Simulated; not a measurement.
# Sr on Ag(111): the work function

The potential energy of an electron, averaged over planes parallel to the surface, for a clean slab of Ag(111) and one with Sr on its upper face (PBE). Zero is each slab's Fermi level.

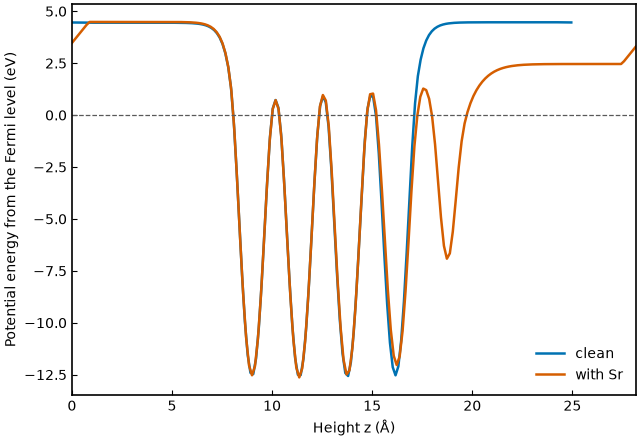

There is one Sr atom to 29.0 Å² of surface. Sr lowers the work function of the covered face from 4.47 to 2.46 eV; the bare lower face of the same slab stays at 4.49 eV. A drop means that the layer carries a dipole with its positive end outwards, of 0.32 e Å for each adsorbate. The slopes at the cell's edges are the counter-step of the dipole correction.

Unless a measurement is named, the values are calculated.

What the underlying runs cost (PBE, cutoff 420 eV), all on 4 threads of Intel Xeon Platinum 8259CL at 2.50GHz (Skylake/Cascade Lake), shared host:

| run | formula | atoms | k-mesh | wall time |
| --- | --- | --- | --- | --- |
| relaxation of atoms | Ag | 4 | 12×12×1 | 19 s |
| relaxation of atoms and DOS | SrAg16 | 17 | 6×6×1 | 4.4 min |
